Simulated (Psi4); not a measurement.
# CH₄Cl₂Si: single-point calculation

CH₄Cl₂Si, SMILES C[SiH](Cl)Cl, computed with TPSSh/def2-TZVPP, RKS (Psi4 1.11).

The geometry comes from this level: PBE0-D4/def2-TZVP.

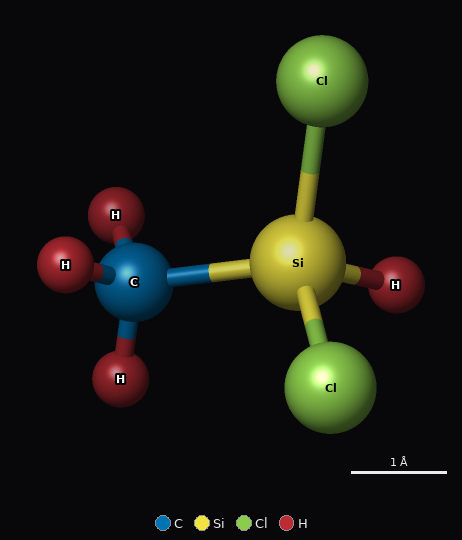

*The structure (ball-and-stick view, seen at a tilt).*

Results in brief

| quantity | value |
| --- | --- |
| outcome | converged |
| total energy | −1250.631731 hartree |
| basis functions | 213 |
| HOMO | −8.17 eV |
| LUMO | 0.17 eV |
| dipole moment | 1.97 D |
| hardware | 1 thread of Intel Xeon (Granite Rapids), 16 GiB of memory available, shared host |
| wall time | 26 s |
| peak memory | 1.3 GiB |

Input (ch4cl2si.py)
```python
import psi4

psi4.set_memory(1600000000)
psi4.set_num_threads(1)
psi4.set_output_file('run.log', False)

molecule = psi4.geometry("""
0 1
C     -0.168200     1.000100    -0.143000
Si     0.058100    -0.802700     0.188900
Cl     1.964700    -1.153600     0.852700
Cl    -0.248000    -1.870300    -1.533000
H     -1.182600     1.191400    -0.501000
H     -0.003400     1.573900     0.772100
H      0.539900     1.340100    -0.901100
H     -0.868500    -1.335900     1.208600
symmetry c1
""")

psi4.set_options({
    'basis': 'def2-TZVPP',
    'scf_type': 'df',
    'orbital_optimizer_package': 'ooo',
})

E = psi4.energy('TPSSH')
print(f'TPSSH energy: {E:.10f} Eh')
```

Launched with:
```bash
python ch4cl2si.py
```

The program's output
```
h
    h
    h

    -----------------------------------------------------------------------

    Memory:     1.5 GiB
    Threads:    1
                ecpint, einsums, f̶o̶r̶t̶e̶, gauxc, gcp, g̶d̶m̶a̶, geometric, g̶p̶u̶_̶d̶f̶c̶c̶,
                i̶n̶t̶e̶g̶r̶a̶t̶o̶r̶x̶x̶, i̶p̶i̶, libefp, m̶d̶i̶, m̶p̶2̶d̶, m̶r̶c̶c̶, ooo,
                o̶p̶e̶n̶f̶e̶r̶m̶i̶o̶n̶p̶s̶i̶4̶, pcmsolver, p̶s̶i̶4̶f̶o̶c̶k̶c̶i̶, p̶s̶i̶x̶a̶s̶,
                p̶y̶e̶i̶n̶s̶u̶m̶s̶, r̶e̶s̶p̶, s̶i̶m̶i̶n̶t̶, s̶n̶s̶m̶p̶2̶,
                v̶2̶r̶d̶m̶_̶c̶a̶s̶s̶c̶f̶

   => Loading Basis Set <=

    Name: DEF2-TZVPP
    Role: ORBITAL
    Keyword: BASIS

         ---------------------------------------------------------
                                   SCF
                              RKS Reference
                        1 Threads,   1525 MiB Core
         ---------------------------------------------------------

  ==> Geometry <==

    Molecular point group: c1
    Full point group: C1

    Geometry (in Angstrom), charge = 0, multiplicity = 1:

       Center              X                  Y                   Z               Mass
    ------------   -----------------  -----------------  -----------------  -----------------
         C           -0.678193081833     1.995370468280     0.029339118599    12.000000000000
         SI          -0.451893081833     0.192570468280     0.361239118599    27.976926534650
         CL           1.454706918167    -0.158329531720     1.025039118599    34.968852682000
         CL          -0.757993081833    -0.875029531720    -1.360660881401    34.968852682000
         H           -1.692593081833     2.186670468280    -0.328660881401     1.007825032230
         H           -0.513393081833     2.569170468280     0.944439118599     1.007825032230
         H            0.029906918167     2.335370468280    -0.728760881401     1.007825032230
         H           -1.378493081833    -0.340629531720     1.380939118599     1.007825032230

  Running in c1 symmetry.

  Rotational constants: A =      0.14425  B =      0.08039  C =      0.05647 [cm^-1]
  Rotational constants: A =   4324.51777  B =   2409.96412  C =   1692.83224 [MHz]
  Nuclear repulsion =  273.379759910994323

  Charge       = 0
  Multiplicity = 1
  Electrons    = 58
  Nalpha       = 29
  Nbeta        = 29

  ==> Algorithm <==

  SCF Algorithm Type is DF.
  DIIS enabled.
  MOM disabled.
  Fractional occupation disabled.
  Guess Type is SAD.
  Energy threshold   = 1.00e-06
  Density threshold  = 1.00e-06
  Integral threshold = 1.00e-12

  ==> Primary Basis <==

  Basis Set: DEF2-TZVPP
    Blend: DEF2-TZVPP
    Number of shells: 77
    Number of basis functions: 213
    Number of Cartesian functions: 240
    Spherical Harmonics?: true
    Max angular momentum: 3

  ==> DFT Potential <==

   => LibXC <=

    Version 7.1.2

   => Composite Functional: TPSSH <=

    TPSSh Hyb-GGA Exchange-Correlation Functional

    Deriv               =              1
    GGA                 =           TRUE
    Meta                =           TRUE

    Exchange Hybrid     =           TRUE
    MP2 Hybrid          =          FALSE

   => Exchange Functionals <=

    0.9000   Tao, Perdew, Staroverov & Scuseria

   => Exact (HF) Exchange <=

    0.1000               HF

   => Correlation Functionals <=

    1.0000   Tao, Perdew, Staroverov & Scuseria

   => LibXC Density Thresholds  <==

    XC_HYB_MGGA_XC_TPSSH:  1.00E-15

   => Molecular Quadrature <=

    Radial Scheme          =       TREUTLER
    Pruning Scheme         =           NONE
    Nuclear Scheme         =       TREUTLER

    Blocking Scheme        =         OCTREE
    BS radius alpha        =              1
    Pruning alpha          =              1
    Radial Points          =             75
    Spherical Points       =            302
    Total Points           =         171283
    Total Blocks           =           1351
    Max Points             =            256
    Max Functions          =            198
    Weights Tolerance      =       1.00E-15

   => Loading Basis Set <=

    Name: (DEF2-TZVPP AUX)
    Role: JKFIT
    Keyword: DF_BASIS_SCF

  ==> Integral Setup <==

  DFHelper Memory: AOs need 0.180 GiB; user supplied 0.180 GiB.
  SCF_SUBTYPE=INCORE selected. In-core MEM_DF algorithm will be used.
  Using in-core AOs.

  ==> MemDFJK: Density-Fitted J/K Matrices <==

    J tasked:                   Yes
    K tasked:                   Yes
    wK tasked:                   No
    Memory [MiB]:               184
    Algorithm:                 Core
    Schwarz Cutoff:           1E-12
    Mask sparsity (%):       6.2642
    Fitting Condition:        1E-10

   => Auxiliary Basis Set <=

  Basis Set: (DEF2-TZVPP AUX)
    Blend: DEF2-UNIVERSAL-JKFIT
    Number of shells: 163
    Number of basis functions: 531
    Number of Cartesian functions: 634
    Spherical Harmonics?: true
    Max angular momentum: 4

  Cached 50.0% of DFT collocation blocks in 0.902 [GiB].

  Minimum eigenvalue in the overlap matrix is 4.9148917263E-04.
  Reciprocal condition number of the overlap matrix is 6.6723293038E-05.
    Using symmetric orthogonalization.

  ==> Pre-Iterations <==

  SCF Guess: Superposition of Atomic Densities via on-the-fly atomic UHF (no occupation information).

   -------------------------
    Irrep   Nso     Nmo
   -------------------------
     A        213     213
   -------------------------
    Total     213     213
   -------------------------

  ==> Iterations <==

                           Total Energy        Delta E     RMS |[F,P]|

   @DF-RKS iter SAD: -1250.30856639320154   -1.25031e+03   0.00000e+00
   @DF-RKS iter   1: -1250.30829168627179   -1.25031e+03   4.09890e-03 ADIIS+DIIS
   @DF-RKS iter   2: -1250.30829168627179    0.00000e+00   4.39806e-03 EDIIS+DIIS
   @DF-RKS iter   3: -1250.61913581367003   -3.10844e-01   7.48320e-04 EDIIS+DIIS
   @DF-RKS iter   4: -1250.63008273682931   -1.09469e-02   2.83690e-04 ADIIS+DIIS
   @DF-RKS iter   5: -1250.63155206487727   -1.46933e-03   9.15812e-05 ADIIS+DIIS
   @DF-RKS iter   6: -1250.63172054579923   -1.68481e-04   2.28388e-05 DIIS
   @DF-RKS iter   7: -1250.63173083842526   -1.02926e-05   5.65319e-06 DIIS
   @DF-RKS iter   8: -1250.63173128485209   -4.46427e-07   2.18089e-06 DIIS
   @DF-RKS iter   9: -1250.63173138084994   -9.59978e-08   7.86829e-07 Converged
  Energy and wave function converged.

  ==> Post-Iterations <==

   Electrons on quadrature grid:
      Ntotal   =   57.9999701120 ; deviation = -2.989e-05

    Orbital Energies [Eh]
    ---------------------

    Doubly Occupied:

       1A   -101.373309     2A   -101.373297     3A    -66.046971
       4A    -10.118590     5A     -9.376798     6A     -9.376783
       7A     -7.121887     8A     -7.121873     9A     -7.116828
      10A     -7.116814    11A     -7.116614    12A     -7.116601
      13A     -5.272313    14A     -3.621817    15A     -3.619833
      16A     -3.616776    17A     -0.823933    18A     -0.799466
      19A     -0.704266    20A     -0.509617    21A     -0.424189
      22A     -0.423652    23A     -0.384405    24A     -0.378510
      25A     -0.371310    26A     -0.325594    27A     -0.320772
      28A     -0.309954    29A     -0.300160

    Virtual:

      30A      0.006368    31A      0.013396    32A      0.030970
      33A      0.053626    34A      0.074790    35A      0.083376
      36A      0.093395    37A      0.138885    38A      0.159651
      39A      0.164879    40A      0.180523    41A      0.185087
      42A      0.200813    43A      0.211690    44A      0.224184
      45A      0.237498    46A      0.237811    47A      0.303175
      48A      0.314023    49A      0.334243    50A      0.347389
      51A      0.364096    52A      0.370440    53A      0.400315
      54A      0.405730    55A      0.407748    56A      0.419147
      57A      0.431223    58A      0.433002    59A      0.454304
      60A      0.503400    61A      0.528293    62A      0.533317
      63A      0.560972    64A      0.563934    65A      0.583253
      66A      0.589369    67A      0.624804    68A      0.644559
      69A      0.688290    70A      0.752118    71A      0.761284
      72A      0.823352    73A      0.833196    74A      0.851937
      75A      0.872497    76A      0.896491    77A      0.911032
      78A      0.929897    79A      0.946068    80A      0.993799
      81A      1.051820    82A      1.068794    83A      1.102424
      84A      1.115026    85A      1.151842    86A      1.183398
      87A      1.198866    88A      1.244238    89A      1.256159
      90A      1.261366    91A      1.290842    92A      1.301121
      93A      1.310937    94A      1.321235    95A      1.403745
      96A      1.430031    97A      1.466074    98A      1.480617
      99A      1.511954   100A      1.514554   101A      1.537138
     102A      1.569675   103A      1.601109   104A      1.644074
     105A      1.735938   106A      1.750072   107A      1.775803
     108A      1.799463   109A      1.825385   110A      1.860908
     111A      1.869512   112A      1.887797   113A      1.887977
     114A      1.942823   115A      1.972943   116A      1.992447
     117A      2.081776   118A      2.082045   119A      2.085832
     120A      2.090400   121A      2.138494   122A      2.166214
     123A      2.186944   124A      2.189355   125A      2.221465
     126A      2.242352   127A      2.264813   128A      2.270797
     129A      2.302900   130A      2.314328   131A      2.363011
     132A      2.466574   133A      2.487077   134A      2.549014
     135A      2.586061   136A      2.586851   137A      2.623677
     138A      2.694192   139A      2.752316   140A      2.837040
     141A      2.886609   142A      2.888420   143A      2.908703
     144A      2.972441   145A      2.975146   146A      3.050777
     147A      3.053655   148A      3.156947   149A      3.157320
     150A      3.344349   151A      3.404933   152A      3.423707
     153A      3.437076   154A      3.474407   155A      3.492157
     156A      3.591066   157A      3.595173   158A      3.644629
     159A      3.686501   160A      3.771885   161A      3.862275
     162A      3.903401   163A      3.930225   164A      3.934436
     165A      4.031392   166A      4.041834   167A      4.099567
     168A      4.117369   169A      4.124382   170A      4.172442
     171A      4.203738   172A      4.289521   173A      4.491984
     174A      4.547615   175A      4.596441   176A      4.623823
     177A      4.631714   178A      4.638143   179A      4.987431
     180A      5.032262   181A      5.106043   182A      5.171189
     183A      5.176954   184A      5.196868   185A      5.214305
     186A      5.314323   187A      5.426460   188A      5.429151
     189A      5.666783   190A      5.672454   191A      6.289382
     192A      6.401011   193A      6.716639   194A      8.016300
     195A      8.026509   196A      8.042682   197A      8.050579
     198A      8.101203   199A      8.145417   200A      8.157099
     201A      8.159267   202A      8.170983   203A      8.189383
     204A     10.724628   205A     10.734770   206A     10.741003
     207A     10.765944   208A     10.938746   209A     11.173831
     210A     11.893823   211A     23.445810   212A     24.868153
     213A     25.093079

    Final Occupation by Irrep:
              A
    DOCC [    29 ]
    NA   [    29 ]
    NB   [    29 ]

  @DF-RKS Final Energy: -1250.63173138084721

   => Energetics <=

    Nuclear Repulsion Energy =            273.3797599109943235
    One-Electron Energy =               -2270.8963077002208593
    Two-Electron Energy =                 823.1887030708101065
    DFT Exchange-Correlation Energy =     -76.3038866624308554
    Empirical Dispersion Energy =           0.0000000000000000
    VV10 Nonlocal Energy =                  0.0000000000000000
    Total Energy =                      -1250.6317313808472136

Computation Completed

Properties will be evaluated at   0.000000,   0.000000,   0.000000 [a0]

Properties computed using the SCF density matrix

 Multipole Moments:

 ------------------------------------------------------------------------------------
     Multipole            Electronic (a.u.)      Nuclear  (a.u.)        Total (a.u.)
 ------------------------------------------------------------------------------------

 L = 1.  Multiply by 2.5417464519 to convert [e a0] to [Debye]
 Dipole X            :          3.6012141           -3.9799498           -0.3787357
 Dipole Y            :         -6.6191761            7.2786339            0.6594578
 Dipole Z            :         -1.3509744            1.5037852            0.1528108
 Magnitude           :                                                    0.7756781

 ------------------------------------------------------------------------------------

	total time  =         25 seconds =       0.42 minutes
```

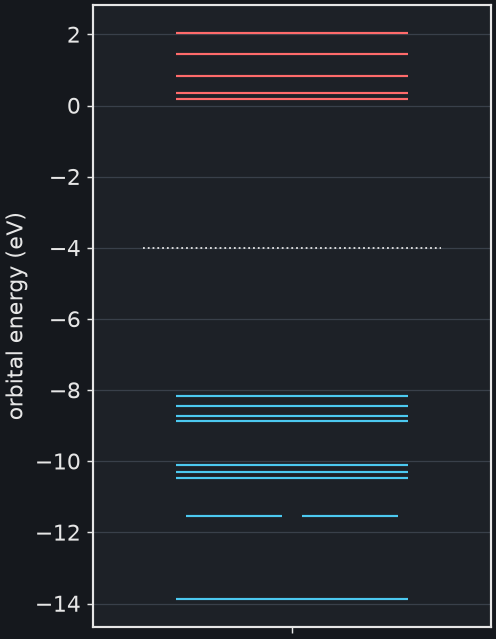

*Orbital energies near the frontier; the dotted line parts filled from empty levels, and levels within 0.02 eV of each other stand side by side.*

Highest filled −8.17 eV, lowest empty 0.17 eV, 8.34 eV apart.
